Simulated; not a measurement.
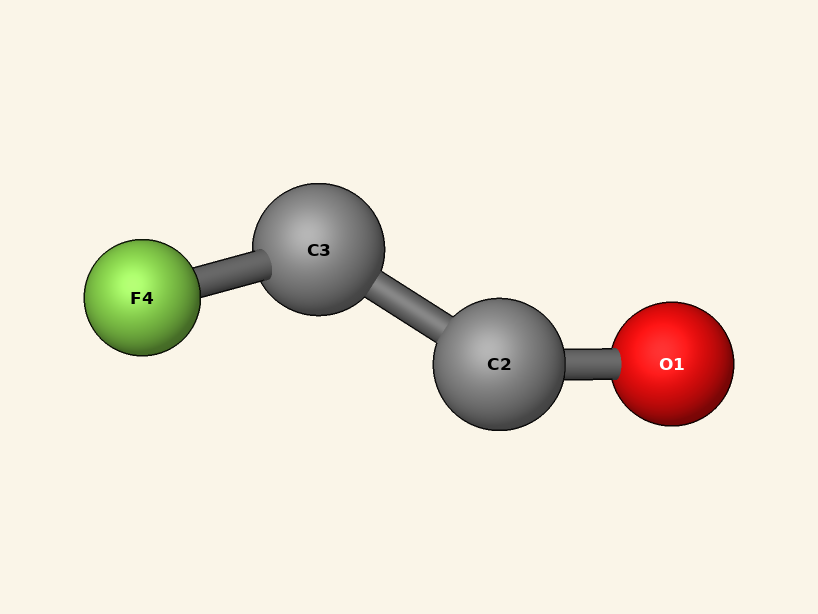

The questions are on Mulliken charges. State: neutral, doublet. Geometry: moved along internal coordinates away from the minimum. Level of theory: UKS r2SCAN-D4/def2-TZVPP.

> Which atom carries the highest charge (most positive or least negative)?

C2 (0.23 e).

> And the lowest?

O1 (−0.13 e).

List the Mulliken charges.

```csv
atom,value (e)
O1,−0.13
C2,0.23
C3,0.01
F4,−0.11
```

Mulliken values depend strongly on the basis set and can even reverse the polarity of a bond.

The run behind this (4 atoms in its input) took 6 s (wall time) on 2 threads (processor not recorded). The program was a development build.
